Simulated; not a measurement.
# Molecular dynamics, with input and output: C2H7ClSn (part 1 of 3)

The run: molecular dynamics of C2H7ClSn. Method and program: RKS B3LYP-D4/def2-SVP.

It belongs to a series of runs on one base structure; here: dynamics from the start. Figures and captions count atoms from 1; the log counts them from 0 in places.

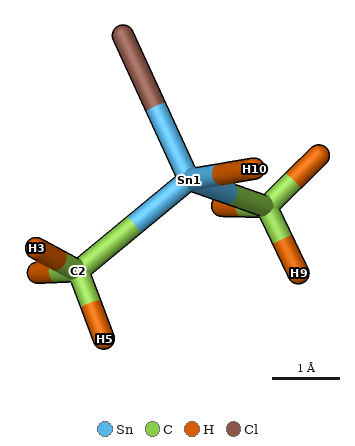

Fig. 1: The starting structure (stick view, seen at a tilt; atoms are numbered from 1 in the order of the input). Sticks mark near contacts. Bond lengths as drawn: Cl–Sn 2.39 Å, C–H 1.10 Å, C–Sn 2.16 Å and H–Sn 1.72 Å.

## Input
```yaml
crystal:
  periodic: [false, false, false]
  atoms:
    - { symbol: Sn, position_ang: [0.044874, 0.112053, 0.035901] }
    - { symbol: C, position_ang: [-0.033782, -0.074539, 2.186306] }
    - { symbol: H, position_ang: [-1.078997, -0.168176, 2.512197] }
    - { symbol: H, position_ang: [0.523678, -0.971234, 2.491835] }
    - { symbol: H, position_ang: [0.416658, 0.81273, 2.65605] }
    - { symbol: C, position_ang: [2.054423, 0.038807, -0.752457] }
    - { symbol: H, position_ang: [2.535497, -0.89438, -0.424997] }
    - { symbol: H, position_ang: [2.024546, 0.065882, -1.85111] }
    - { symbol: H, position_ang: [2.633883, 0.898269, -0.381401] }
    - { symbol: H, position_ang: [-0.857257, 1.457901, -0.552216] }
    - { symbol: Cl, position_ang: [-1.060223, -1.824114, -0.824407] }
basis:
  gaussian: { orbitals: def2-SVP }
hamiltonian:
  xc: b3lyp
  dispersion: d4
md:
  timestep: 1.0
  n_steps: 166
  ensemble: nvt_nose_hoover
  temperature: 3000.0
  initial_velocities: maxwell_boltzmann
  seed: 247133
```

Machine: 4 threads of Arm Neoverse V2, 24 GiB of memory available, shared host.

Command:
```bash
dft run input.yaml --threads 4 --pin off --max-ram 5120MiB --backend cpu --events-out ev --progress --plain --runs-dir out
```

## The program's output
```
Engine: dft, aarch64-unknown-linux-gnu
Functional definition: B3LYP
  parameter a0 = 0.2
  parameter ax = 0.72
  parameter ac = 0.81
  exchange = (1 - a0 - ax)*slater_x + ax*b88_x + a0*exact_x
  correlation = (1 - ac)*vwn_rpa_c + ac*lyp_c
1246 factors; integrals over basis functions are off by at most 4.3e-4 eV
mean field evaluation 1: about -20530.1488 eV, gradient 6.4e1 eV
mean field evaluation 2: about -20522.3949 eV, gradient 7.8e1 eV
mean field evaluation 4: about -20540.2952 eV, gradient 2.4e0 eV
mean field evaluation 8: about -20540.3240 eV, gradient 1.1e-1 eV
mean field evaluation 16: about -20540.3240 eV, gradient 1.6e-5 eV
mean field -20540.32401292 eV, -754.8429847431 hartree, gradient 1.6e-5 eV, S^2 0.000000; 0 other end points of the search recorded, 0 dependent functions left out
the calculation of the forces begins
reference -20540.32428496 eV, -754.8429947403 hartree; 29, 29 occupied and 78, 78 virtual orbitals, 1246 factors
md step     0: t =     0.00 fs  T =  3000.0 K  F+E_penalty+E_count = -20540.69236603 eV  E_kin = 3.490020 eV  conserved = -20537.20234606 eV  (27 SCF iters)
these checks for a lower state are left out or cut short: starts, cluster_reference, orbital_swaps, neighbouring_geometries, increment
1246 factors; integrals over basis functions are off by at most 7.8e-4 eV
mean field -20539.96593964 eV, -754.8298257930 hartree, gradient 1.8e-5 eV, S^2 0.000000; 0 other end points of the search recorded, 0 dependent functions left out
the calculation of the forces begins
reference -20539.96620981 eV, -754.8298357213 hartree; 29, 29 occupied and 78, 78 virtual orbitals, 1246 factors
md step     1: t =     1.00 fs  T =  2740.0 K  F+E_penalty+E_count = -20540.33408379 eV  E_kin = 3.187594 eV  conserved = -20537.14649714 eV  (28 SCF iters, 5 dispersion substeps)
[... from here on the SCF iterations and repeated set-up lines of each step are left out, up to the last step ...]
md step     2: t =     2.00 fs  T =  2248.8 K  F+E_penalty+E_count = -20539.73654843 eV  E_kin = 2.616160 eV  conserved = -20537.12045508 eV  (29 SCF iters, 5 dispersion substeps)
md step     3: t =     3.00 fs  T =  1874.0 K  F+E_penalty+E_count = -20539.29636471 eV  E_kin = 2.180121 eV  conserved = -20537.11647592 eV  (29 SCF iters, 5 dispersion substeps)
md step     4: t =     4.00 fs  T =  1688.0 K  F+E_penalty+E_count = -20539.08311604 eV  E_kin = 1.963688 eV  conserved = -20537.11995635 eV  (29 SCF iters, 5 dispersion substeps)
md step     5: t =     5.00 fs  T =  1664.2 K  F+E_penalty+E_count = -20539.05707449 eV  E_kin = 1.935977 eV  conserved = -20537.12207440 eV  (28 SCF iters, 5 dispersion substeps)
md step     6: t =     6.00 fs  T =  1772.5 K  F+E_penalty+E_count = -20539.18320541 eV  E_kin = 2.061998 eV  conserved = -20537.12282233 eV  (29 SCF iters, 5 dispersion substeps)
md step     7: t =     7.00 fs  T =  1993.5 K  F+E_penalty+E_count = -20539.44653870 eV  E_kin = 2.319157 eV  conserved = -20537.12987426 eV  (28 SCF iters, 5 dispersion substeps)
md step     8: t =     8.00 fs  T =  2215.3 K  F+E_penalty+E_count = -20539.73410613 eV  E_kin = 2.577174 eV  conserved = -20537.16056912 eV  (29 SCF iters, 5 dispersion substeps)
md step     9: t =     9.00 fs  T =  2085.2 K  F+E_penalty+E_count = -20539.61824709 eV  E_kin = 2.425771 eV  conserved = -20537.19741968 eV  (29 SCF iters, 5 dispersion substeps)
md step    10: t =    10.00 fs  T =  1579.5 K  F+E_penalty+E_count = -20538.91228167 eV  E_kin = 1.837439 eV  conserved = -20537.08103224 eV  (29 SCF iters, 5 dispersion substeps)
md step    11: t =    11.00 fs  T =  1700.9 K  F+E_penalty+E_count = -20539.10997563 eV  E_kin = 1.978745 eV  conserved = -20537.13871363 eV  (29 SCF iters, 5 dispersion substeps)
md step    12: t =    12.00 fs  T =  2108.4 K  F+E_penalty+E_count = -20539.63940813 eV  E_kin = 2.452756 eV  conserved = -20537.19582796 eV  (29 SCF iters, 5 dispersion substeps)
md step    13: t =    13.00 fs  T =  2009.5 K  F+E_penalty+E_count = -20539.47425673 eV  E_kin = 2.337702 eV  conserved = -20537.14771015 eV  (29 SCF iters, 5 dispersion substeps)
md step    14: t =    14.00 fs  T =  1700.0 K  F+E_penalty+E_count = -20539.09473459 eV  E_kin = 1.977684 eV  conserved = -20537.13013530 eV  (29 SCF iters, 5 dispersion substeps)
md step    15: t =    15.00 fs  T =  1426.0 K  F+E_penalty+E_count = -20538.77140825 eV  E_kin = 1.658923 eV  conserved = -20537.12735507 eV  (30 SCF iters, 5 dispersion substeps)
md step    16: t =    16.00 fs  T =  1239.4 K  F+E_penalty+E_count = -20538.54890380 eV  E_kin = 1.441792 eV  conserved = -20537.12366692 eV  (30 SCF iters, 5 dispersion substeps)
md step    17: t =    17.00 fs  T =  1183.2 K  F+E_penalty+E_count = -20538.47801981 eV  E_kin = 1.376479 eV  conserved = -20537.11979628 eV  (30 SCF iters, 5 dispersion substeps)
md step    18: t =    18.00 fs  T =  1305.9 K  F+E_penalty+E_count = -20538.61705823 eV  E_kin = 1.519219 eV  conserved = -20537.11802070 eV  (28 SCF iters, 5 dispersion substeps)
md step    19: t =    19.00 fs  T =  1622.8 K  F+E_penalty+E_count = -20538.99053134 eV  E_kin = 1.887879 eV  conserved = -20537.12529659 eV  (30 SCF iters, 5 dispersion substeps)
md step    20: t =    20.00 fs  T =  2013.2 K  F+E_penalty+E_count = -20539.47387976 eV  E_kin = 2.342013 eV  conserved = -20537.15776547 eV  (28 SCF iters, 5 dispersion substeps)
md step    21: t =    21.00 fs  T =  2074.6 K  F+E_penalty+E_count = -20539.59374646 eV  E_kin = 2.413495 eV  conserved = -20537.20997413 eV  (29 SCF iters, 5 dispersion substeps)
md step    22: t =    22.00 fs  T =  1562.2 K  F+E_penalty+E_count = -20538.89603468 eV  E_kin = 1.817425 eV  conserved = -20537.11187666 eV  (29 SCF iters, 5 dispersion substeps)
md step    23: t =    23.00 fs  T =  1564.7 K  F+E_penalty+E_count = -20538.88191905 eV  E_kin = 1.820322 eV  conserved = -20537.09808974 eV  (29 SCF iters, 5 dispersion substeps)
md step    24: t =    24.00 fs  T =  2194.5 K  F+E_penalty+E_count = -20539.71500088 eV  E_kin = 2.552937 eV  conserved = -20537.20264678 eV  (29 SCF iters, 5 dispersion substeps)
md step    25: t =    25.00 fs  T =  2352.2 K  F+E_penalty+E_count = -20539.85720818 eV  E_kin = 2.736422 eV  conserved = -20537.16647365 eV  (29 SCF iters, 5 dispersion substeps)
md step    26: t =    26.00 fs  T =  2094.6 K  F+E_penalty+E_count = -20539.52725633 eV  E_kin = 2.436785 eV  conserved = -20537.14128153 eV  (29 SCF iters, 5 dispersion substeps)
md step    27: t =    27.00 fs  T =  1728.0 K  F+E_penalty+E_count = -20539.08267579 eV  E_kin = 2.010269 eV  conserved = -20537.12776436 eV  (29 SCF iters, 5 dispersion substeps)
md step    28: t =    28.00 fs  T =  1431.0 K  F+E_penalty+E_count = -20538.72433427 eV  E_kin = 1.664777 eV  conserved = -20537.11883707 eV  (29 SCF iters, 5 dispersion substeps)
md step    29: t =    29.00 fs  T =  1321.7 K  F+E_penalty+E_count = -20538.58861555 eV  E_kin = 1.537540 eV  conserved = -20537.11394849 eV  (30 SCF iters, 5 dispersion substeps)
md step    30: t =    30.00 fs  T =  1460.3 K  F+E_penalty+E_count = -20538.74769326 eV  E_kin = 1.698768 eV  conserved = -20537.11562112 eV  (30 SCF iters, 5 dispersion substeps)
md step    31: t =    31.00 fs  T =  1815.2 K  F+E_penalty+E_count = -20539.16855173 eV  E_kin = 2.111715 eV  conserved = -20537.12823975 eV  (30 SCF iters, 5 dispersion substeps)
md step    32: t =    32.00 fs  T =  2214.2 K  F+E_penalty+E_count = -20539.65557796 eV  E_kin = 2.575847 eV  conserved = -20537.15712522 eV  (29 SCF iters, 5 dispersion substeps)
md step    33: t =    33.00 fs  T =  2297.5 K  F+E_penalty+E_count = -20539.78684901 eV  E_kin = 2.672798 eV  conserved = -20537.19831233 eV  (29 SCF iters, 5 dispersion substeps)
md step    34: t =    34.00 fs  T =  1814.4 K  F+E_penalty+E_count = -20539.15779961 eV  E_kin = 2.110789 eV  conserved = -20537.13766797 eV  (30 SCF iters, 5 dispersion substeps)
md step    35: t =    35.00 fs  T =  1621.4 K  F+E_penalty+E_count = -20538.85640810 eV  E_kin = 1.886261 eV  conserved = -20537.06631987 eV  (29 SCF iters, 5 dispersion substeps)
md step    36: t =    36.00 fs  T =  2180.2 K  F+E_penalty+E_count = -20539.62723916 eV  E_kin = 2.536296 eV  conserved = -20537.19343409 eV  (28 SCF iters, 5 dispersion substeps)
md step    37: t =    37.00 fs  T =  2413.5 K  F+E_penalty+E_count = -20539.87507894 eV  E_kin = 2.807673 eV  conserved = -20537.17770483 eV  (29 SCF iters, 5 dispersion substeps)
md step    38: t =    38.00 fs  T =  2120.5 K  F+E_penalty+E_count = -20539.49067214 eV  E_kin = 2.466895 eV  conserved = -20537.14191684 eV  (27 SCF iters, 5 dispersion substeps)
md step    39: t =    39.00 fs  T =  1677.6 K  F+E_penalty+E_count = -20538.94847129 eV  E_kin = 1.951597 eV  conserved = -20537.12173337 eV  (30 SCF iters, 5 dispersion substeps)
md step    40: t =    40.00 fs  T =  1351.9 K  F+E_penalty+E_count = -20538.55411898 eV  E_kin = 1.572730 eV  conserved = -20537.11177781 eV  (29 SCF iters, 5 dispersion substeps)
md step    41: t =    41.00 fs  T =  1277.3 K  F+E_penalty+E_count = -20538.46105444 eV  E_kin = 1.485903 eV  conserved = -20537.11052243 eV  (30 SCF iters, 5 dispersion substeps)
md step    42: t =    42.00 fs  T =  1470.2 K  F+E_penalty+E_count = -20538.68691202 eV  E_kin = 1.710339 eV  conserved = -20537.11735407 eV  (30 SCF iters, 5 dispersion substeps)
md step    43: t =    43.00 fs  T =  1840.2 K  F+E_penalty+E_count = -20539.12315413 eV  E_kin = 2.140792 eV  conserved = -20537.12987721 eV  (28 SCF iters, 5 dispersion substeps)
md step    44: t =    44.00 fs  T =  2213.6 K  F+E_penalty+E_count = -20539.57452663 eV  E_kin = 2.575156 eV  conserved = -20537.15534102 eV  (29 SCF iters, 5 dispersion substeps)
md step    45: t =    45.00 fs  T =  2248.0 K  F+E_penalty+E_count = -20539.65156286 eV  E_kin = 2.615241 eV  conserved = -20537.20177009 eV  (28 SCF iters, 5 dispersion substeps)
md step    46: t =    46.00 fs  T =  1635.0 K  F+E_penalty+E_count = -20538.87704233 eV  E_kin = 1.902016 eV  conserved = -20537.14887114 eV  (28 SCF iters, 5 dispersion substeps)
md step    47: t =    47.00 fs  T =  1309.5 K  F+E_penalty+E_count = -20538.39364729 eV  E_kin = 1.523378 eV  conserved = -20537.05065513 eV  (28 SCF iters, 5 dispersion substeps)
md step    48: t =    48.00 fs  T =  1869.0 K  F+E_penalty+E_count = -20539.19298231 eV  E_kin = 2.174224 eV  conserved = -20537.20643676 eV  (29 SCF iters, 5 dispersion substeps)
md step    49: t =    49.00 fs  T =  2031.4 K  F+E_penalty+E_count = -20539.33691717 eV  E_kin = 2.363174 eV  conserved = -20537.17057489 eV  (29 SCF iters, 5 dispersion substeps)
md step    50: t =    50.00 fs  T =  1688.2 K  F+E_penalty+E_count = -20538.88618964 eV  E_kin = 1.963985 eV  conserved = -20537.12793958 eV  (28 SCF iters, 5 dispersion substeps)
md step    51: t =    51.00 fs  T =  1308.1 K  F+E_penalty+E_count = -20538.42189946 eV  E_kin = 1.521714 eV  conserved = -20537.11326779 eV  (29 SCF iters, 5 dispersion substeps)
md step    52: t =    52.00 fs  T =  1101.2 K  F+E_penalty+E_count = -20538.17281844 eV  E_kin = 1.281076 eV  conserved = -20537.11091123 eV  (29 SCF iters, 5 dispersion substeps)
md step    53: t =    53.00 fs  T =  1109.9 K  F+E_penalty+E_count = -20538.17821258 eV  E_kin = 1.291143 eV  conserved = -20537.11200706 eV  (29 SCF iters, 5 dispersion substeps)
md step    54: t =    54.00 fs  T =  1324.3 K  F+E_penalty+E_count = -20538.42323638 eV  E_kin = 1.540569 eV  conserved = -20537.11415853 eV  (30 SCF iters, 5 dispersion substeps)
md step    55: t =    55.00 fs  T =  1702.0 K  F+E_penalty+E_count = -20538.86588631 eV  E_kin = 1.980004 eV  conserved = -20537.12574405 eV  (28 SCF iters, 5 dispersion substeps)
md step    56: t =    56.00 fs  T =  2083.6 K  F+E_penalty+E_count = -20539.33006533 eV  E_kin = 2.423986 eV  conserved = -20537.15663601 eV  (28 SCF iters, 5 dispersion substeps)
md step    57: t =    57.00 fs  T =  2090.7 K  F+E_penalty+E_count = -20539.36754635 eV  E_kin = 2.432216 eV  conserved = -20537.19787294 eV  (27 SCF iters, 5 dispersion substeps)
md step    58: t =    58.00 fs  T =  1535.6 K  F+E_penalty+E_count = -20538.62401382 eV  E_kin = 1.786465 eV  conserved = -20537.11066993 eV  (28 SCF iters, 5 dispersion substeps)
md step    59: t =    59.00 fs  T =  1467.9 K  F+E_penalty+E_count = -20538.50152789 eV  E_kin = 1.707679 eV  conserved = -20537.07592937 eV  (28 SCF iters, 5 dispersion substeps)
md step    60: t =    60.00 fs  T =  2089.5 K  F+E_penalty+E_count = -20539.33680007 eV  E_kin = 2.430852 eV  conserved = -20537.19888059 eV  (29 SCF iters, 5 dispersion substeps)
md step    61: t =    61.00 fs  T =  2240.3 K  F+E_penalty+E_count = -20539.45757551 eV  E_kin = 2.606286 eV  conserved = -20537.15762803 eV  (28 SCF iters, 5 dispersion substeps)
md step    62: t =    62.00 fs  T =  1973.6 K  F+E_penalty+E_count = -20539.10151766 eV  E_kin = 2.296025 eV  conserved = -20537.12504918 eV  (28 SCF iters, 5 dispersion substeps)
md step    63: t =    63.00 fs  T =  1666.9 K  F+E_penalty+E_count = -20538.72360435 eV  E_kin = 1.939229 eV  conserved = -20537.11552997 eV  (29 SCF iters, 5 dispersion substeps)
md step    64: t =    64.00 fs  T =  1455.3 K  F+E_penalty+E_count = -20538.46362233 eV  E_kin = 1.693036 eV  conserved = -20537.11187741 eV  (29 SCF iters, 5 dispersion substeps)
md step    65: t =    65.00 fs  T =  1389.5 K  F+E_penalty+E_count = -20538.37552332 eV  E_kin = 1.616451 eV  conserved = -20537.10979479 eV  (29 SCF iters, 7 dispersion substeps)
md step    66: t =    66.00 fs  T =  1489.9 K  F+E_penalty+E_count = -20538.48636363 eV  E_kin = 1.733221 eV  conserved = -20537.11361682 eV  (29 SCF iters, 7 dispersion substeps)
md step    67: t =    67.00 fs  T =  1711.3 K  F+E_penalty+E_count = -20538.73761194 eV  E_kin = 1.990778 eV  conserved = -20537.11836509 eV  (29 SCF iters, 7 dispersion substeps)
md step    68: t =    68.00 fs  T =  2005.0 K  F+E_penalty+E_count = -20539.06908982 eV  E_kin = 2.332459 eV  conserved = -20537.12121426 eV  (29 SCF iters, 7 dispersion substeps)
md step    69: t =    69.00 fs  T =  2304.5 K  F+E_penalty+E_count = -20539.43101350 eV  E_kin = 2.680912 eV  conserved = -20537.15002140 eV  (28 SCF iters, 7 dispersion substeps)
md step    70: t =    70.00 fs  T =  2247.7 K  F+E_penalty+E_count = -20539.40287018 eV  E_kin = 2.614814 eV  conserved = -20537.20434197 eV  (29 SCF iters, 7 dispersion substeps)
md step    71: t =    71.00 fs  T =  1643.9 K  F+E_penalty+E_count = -20538.56738959 eV  E_kin = 1.912358 eV  conserved = -20537.08545655 eV  (29 SCF iters, 7 dispersion substeps)
md step    72: t =    72.00 fs  T =  1708.3 K  F+E_penalty+E_count = -20538.65089490 eV  E_kin = 1.987295 eV  conserved = -20537.10639692 eV  (29 SCF iters, 7 dispersion substeps)
md step    73: t =    73.00 fs  T =  2324.9 K  F+E_penalty+E_count = -20539.45109713 eV  E_kin = 2.704706 eV  conserved = -20537.20429517 eV  (29 SCF iters, 7 dispersion substeps)
md step    74: t =    74.00 fs  T =  2316.0 K  F+E_penalty+E_count = -20539.37090508 eV  E_kin = 2.694291 eV  conserved = -20537.15206109 eV  (29 SCF iters, 7 dispersion substeps)
md step    75: t =    75.00 fs  T =  1905.2 K  F+E_penalty+E_count = -20538.84634287 eV  E_kin = 2.216402 eV  conserved = -20537.12148529 eV  (28 SCF iters, 7 dispersion substeps)
```

Run time: the B3LYP-D4/def2-SVP dynamics run behind this (11 atoms in its input) took 4.2 min of wall time on 4 threads of Arm Neoverse V2. The machine was shared, and the program was a development build.
